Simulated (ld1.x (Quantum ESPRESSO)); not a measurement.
# Pseudopotential generation for lithium: ultrasoft, PBE

Task: generate the file, and judge it by its errors in other configurations, its logarithmic derivatives, its ghosts and its cutoff.

Method: ld1.x (Quantum ESPRESSO) 7.5, PBE, scalar-relativistic.

### 1 Starting point

Typed settings, in words:

```
element                 : lithium (Li, Z = 3)
type                    : ultrasoft
frozen core             : [He]
valence charge          : 1
reference configuration : 2s1 2p0
partial waves           : 2s (bound): rcut 2.65, rcutus 3.10 bohr; 2s channel at 1.3 Ry: rcut 2.65, rcutus 3.10 bohr; 2p (bound, empty): rcut 3.35, rcutus 4.25 bohr; 2p channel at 0.25 Ry: rcut 3.35, rcutus 4.25 bohr; 3d channel at 0.1 Ry: rcut 3.50, rcutus 4.45 bohr
local potential         : all-electron potential smoothed inside 3.30 bohr (lloc = -1)
core correction         : Bessel-smoothed model core inside 2.15 bohr
augmentation charge     : PSQ, radius 2.05 bohr
```

### 2 Generating the potential

Li.in reads:

```
 &input
   title='Li', zed=3., rel=1, dft='PBE', iswitch=3,
   config='[He] 2s1 2p0 3d-2',
   nld=3, rlderiv=4.85, eminld=-2.0, emaxld=5.0, deld=0.02
 /
 &inputp
   pseudotype=3, tm=.true., lloc=-1, rcloc=3.30,
   nlcc=.true., new_core_ps=.true., rcore=2.15,
   which_augfun='PSQ', rmatch_augfun=2.05,
   file_pseudopw='Li.UPF', file_wfcaegen='ae.wfc', file_wfcncgen='nc.wfc', file_beta='beta', file_chi='chi', file_wfcusgen='us.wfc'
 /
5
2S  1  0   1.00   0.00  2.65  3.10  0.0
2S  1  0   0.00   1.30  2.65  3.10  0.0
2P  2  1   0.00   0.00  3.35  4.25  0.0
2P  2  1   0.00   0.25  3.35  4.25  0.0
3D  3  2  -2.00   0.10  3.50  4.45  0.0
 &test
   configts(1)='2s1 2p0'
 /
```

The run is started by

```
ld1.x < Li.in > Li.out
```

Output in Li.out (without the banner and most projector matrices):

```text
     Program LD1 v.7.5

     !!!!!!!!!!!!!!!!!!! WARNING !!!!!!!!!!!!!!!!!!!!!!!
     Message from routine ld1_readin:
     US requires at least two energies per channel 3D
     !!!!!!!!!!!!!!!!!!!!!!!!!!!!!!!!!!!!!!!!!!!!!!!!!!!
     --------------------------- All-electron run ----------------------------

     Li
     scalar relativistic calculation

     atomic number is  3.00
     dft =PBE   lsd =0 sic =0 latt =0  beta=0.20 tr2=1.0E-14
     Exchange-correlation= PBE
                           (   1   4   3   4   0   0   0)
     mesh =1017 r(mesh) =  99.62247 a.u. xmin = -7.00 dx = 0.01250
     1 Ry =  13.60569312 eV, c = 137.03599908

     n l     nl                  e(Ry)          e(Ha)          e(eV)
     1 0     1S 1( 2.00)        -3.8112        -1.9056       -51.8546
     2 0     2S 1( 1.00)        -0.2113        -0.1056        -2.8742
     2 1     2P 1( 0.00)        -0.0801        -0.0401        -1.0900

     final scf error:  2.8E-15 reached in  30 iterations

     Etot =     -14.904546 Ry,      -7.452273 Ha,    -202.786677 eV

     Ekin =      14.808355 Ry,       7.404177 Ha,     201.477929 eV
     Encl =     -34.203215 Ry,     -17.101608 Ha,    -465.358450 eV
     Eh   =       8.064463 Ry,       4.032231 Ha,     109.722603 eV
     Exc  =      -3.574148 Ry,      -1.787074 Ha,     -48.628759 eV

     normalization and overlap integrals

     s(1S/1S) =  1.000000  <r> =   0.5819  <r2> =    0.4657  r(max) =   0.3593
     s(2S/2S) =  1.000000  <r> =   3.9071  <r2> =   18.2004  r(max) =   3.1233
     s(2P/2P) =  1.000000  <r> =   5.0407  <r2> =   31.4579  r(max) =   3.8148

     ------------------------ End of All-electron run ------------------------

     --------------------- Generating US pseudopotential ---------------------

      Generating local potential from pseudized AE potential:
      Matching radius rcloc =   3.3000

      Local pseudo, rcloc= 3.325 Estimated cut-off energy=     2.07 Ry

      Computing core charge for nlcc:

       r > 2.17 : true rho core
      Core charge pseudized with two Bessel functions
      Integrated core pseudo-charge :   0.16
      Wfc-us  2S rcutus= 3.084  Estimated cut-off energy=     4.65 Ry
      Wfc-us  2S rcutus= 3.084  Estimated cut-off energy=     9.91 Ry
      Wfc-us  2P rcutus= 4.269  Estimated cut-off energy=     4.16 Ry
      Wfc-us  2P rcutus= 4.269  Estimated cut-off energy=     5.89 Ry
      Wfc-us  3D rcutus= 4.488  Estimated cut-off energy=     5.20 Ry

     Q pseudized with Bessel functions
     Expected ecutrho=      86.7861 due to l1=  2   l2=  2

     ------------------- End of pseudopotential generation -------------------

     [... the all-electron block is printed once more ...]


     Computing logarithmic derivative in   4.86787
     Computing logarithmic derivative in   4.86787
     Computing the partial wave expansion
     R is outside the sphere for l=    0 j= 0.00
     R is outside the sphere for l=    0 j= 0.00
     R is outside the sphere for l=    1 j= 0.00
     R is outside the sphere for l=    1 j= 0.00
     R is outside the sphere for l=    2 j= 0.00

     ---------------------- Testing the pseudopotential ----------------------

     Li
     scalar relativistic calculation

     atomic number is  3.00   valence charge is  1.00
     dft =PBE   lsd =0 sic =0 latt =0  beta=0.20 tr2=1.0E-14
     mesh =1017 r(mesh) =  99.62247 xmin = -7.00 dx = 0.01250

     n l     nl             e AE (Ry)        e PS (Ry)    De AE-PS (Ry)
     1 0     2S   1( 1.00)       -0.21125       -0.21125        0.00000
     2 1     2P   1( 0.00)       -0.08011       -0.08011        0.00000

     eps = 4.5E-15  iter =  1

     Etot =     -14.904546 Ry,      -7.452273 Ha,    -202.786677 eV
     Etotps =    -0.447932 Ry,      -0.223966 Ha,      -6.094432 eV

     Ekin =       0.141283 Ry,       0.070641 Ha,       1.922248 eV
     Encl =      -0.586846 Ry,      -0.293423 Ha,      -7.984447 eV
     Ehrt =       0.231951 Ry,       0.115976 Ha,       3.155857 eV
     Ecxc =      -0.287541 Ry,      -0.143770 Ha,      -3.912190 eV
     (Ecc =      -0.062221 Ry,      -0.031111 Ha,      -0.846565 eV)
     Epseu=       0.053220 Ry,       0.026610 Ha,       0.724099 eV

     ---------------------- End of pseudopotential test ----------------------
```

Run time: 2.2 s. Hardware: 1 thread, shared host. This counts the later configuration tests of the new file too.

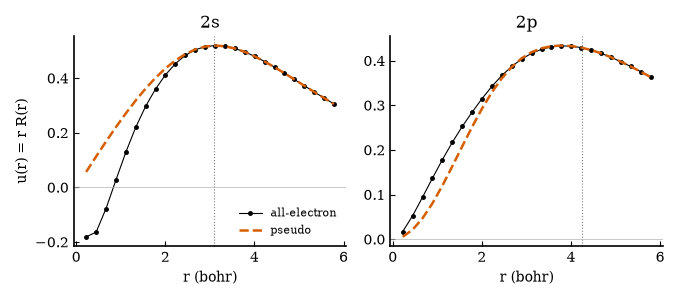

Bound waves of the atom and their pseudo partners (2s, 2p), with the matching radii dotted. The curves join 26 sampled radii.

### 3 Testing the new file in other configurations

Li.test.in reads:

```
 &input
   title='Li', zed=3., rel=1, dft='PBE', iswitch=2,
   config='[He] 2s1 2p0 3d-2'
 /
 &test
   file_pseudo='Li.UPF', nconf=3,
   configts(1)='2s1 2p0',
   configts(2)='2s0.5 2p0',
   configts(3)='2s0 2p1'
 /
```

The run is started by

```
ld1.x < Li.test.in > Li.test.out
```

Li.test.out, the pseudopotential blocks (excerpt; [...] marks lines left out):

```text
     ---------------------- Testing the pseudopotential ----------------------

     Li
     scalar relativistic calculation

     atomic number is  3.00   valence charge is  1.00
     dft =PBE   lsd =0 sic =0 latt =0  beta=0.20 tr2=1.0E-14
     mesh =1017 r(mesh) =  99.62247 xmin = -7.00 dx = 0.01250

     n l     nl             e AE (Ry)        e PS (Ry)    De AE-PS (Ry)
     1 0     2S   1( 1.00)       -0.21125       -0.21125        0.00000
     2 1     2P   1( 0.00)       -0.08011       -0.08011        0.00000

     eps = 4.6E-15  iter =  1

     Etot =     -14.904546 Ry,      -7.452273 Ha,    -202.786677 eV
     Etotps =    -0.447932 Ry,      -0.223966 Ha,      -6.094432 eV

     Ekin =       0.141283 Ry,       0.070641 Ha,       1.922248 eV
     Encl =      -0.586846 Ry,      -0.293423 Ha,      -7.984447 eV
     Ehrt =       0.231951 Ry,       0.115976 Ha,       3.155857 eV
     Ecxc =      -0.287541 Ry,      -0.143770 Ha,      -3.912190 eV
     (Ecc =      -0.062221 Ry,      -0.031111 Ha,      -0.846565 eV)
     Epseu=       0.053220 Ry,       0.026610 Ha,       0.724099 eV

     ---------------------- End of pseudopotential test ----------------------

     ---------------------- Testing the pseudopotential ----------------------

     Li
     [...]
     n l     nl             e AE (Ry)        e PS (Ry)    De AE-PS (Ry)
     1 0     2S   1( 0.50)       -0.39271       -0.38995       -0.00276
     2 1     2P   1( 0.00)       -0.24582       -0.24406       -0.00176

     eps = 7.1E-15  iter = 10

     Etot =     -14.753971 Ry,      -7.376985 Ha,    -200.738001 eV
     Etotps =    -0.297827 Ry,      -0.148913 Ha,      -4.052138 eV
     dEtot_ae =       0.150575 Ry
     dEtot_ps =       0.150106 Ry,   Delta E=       0.000469 Ry

     [...]
     ---------------------- End of pseudopotential test ----------------------

     ---------------------- Testing the pseudopotential ----------------------

     Li
     [...]
     n l     nl             e AE (Ry)        e PS (Ry)    De AE-PS (Ry)
     1 0     2S   1( 0.00)       -0.24600       -0.24447       -0.00153
     2 1     2P   1( 1.00)       -0.11492       -0.11461       -0.00031

     eps = 6.1E-15  iter = 12

     Etot =     -14.773194 Ry,      -7.386597 Ha,    -200.999544 eV
     Etotps =    -0.317209 Ry,      -0.158604 Ha,      -4.315846 eV
     dEtot_ae =       0.131352 Ry
     dEtot_ps =       0.130724 Ry,   Delta E=       0.000628 Ry

     [...]
     ---------------------- End of pseudopotential test ----------------------
```

Excitation and ionisation energies from 2s1 2p0, with the error of the potential.

| valence configuration | charge | ΔE all-electron (eV) | error AE − PS (meV) |
| --- | --- | --- | --- |
| 2s0.5 2p0 | +0.5 | 2.049 | +6.4 |
| 2s0 2p1 | 0 | 1.787 | +8.5 |

### 4 Logarithmic derivatives

Taken from the files of the generation run. The phase is arctan(r·u′/u) with u = r·R, unwrapped, with energies in Ry. A pole is an energy at which the radial function vanishes at the test radius. The pseudo phase is shifted by a multiple of π to meet the all-electron one at the reference energy. Levels narrower than the energy grid can be missing from the poles. Left out: d, where the overlap operator is not positive , so their phases aren't trusted. The last column is the largest difference on the grid between −1 and +1 Ry.

```tsv
channel	radius (bohr)	reference (Ry)	poles AE	poles PS	window around the reference with phases within 0.05 rad (Ry)	largest difference near zero (rad)
s	4.87	-0.21	0.00, 1.64, 4.26	0.00, 1.64, 4.01	below 2.6	0.002
p	4.87	-0.08	0.18, 1.55, 3.83	0.18, 1.82, 4.05	below 0.7	0.149
```

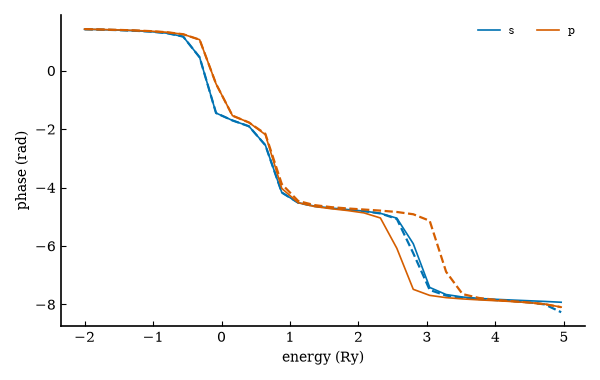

All-electron (solid) and pseudo (dashed) phases against energy.

### 5 Cutoff and ghost test in a Bessel basis

This step uses the generator's waves and projectors in a separate script. Basis: spherical Bessel functions vanishing at 20 bohr, q² up to the cutoff; potential fixed at the reference.

No cutoffs are read. The overlap operator is not positive in d (lowest eigenvalue -1.007), so the test is not defined there. The ghost test is not conclusive.

### 6 Outcome

| quantity | value |
| --- | --- |
| cutoffs | not determined |
| bound ghosts | not determined |
| largest test error (AE − PS) | +8.5 meV, for 2s0 2p1 |
| largest phase difference near zero energy, channels read | 0.149 rad |
| lowest eigenvalue of the overlap (Bessel basis) | -1.007 (d) |
| density cutoff estimated by the generator | 87 Ry |

The overlap operator is not positive definite in d, so a plane-wave run would break down once the basis is large enough. The worst unpolarised test, 2s0 2p1, is off by 8.5 meV on 1.8 eV; by total energies transferability rates as good. No cutoffs are read. Ghosts could not be judged. Of the channels read, p scatters worst near zero energy, by up to 0.15 rad. These are tests on the free atom; a crystal test is still owed.
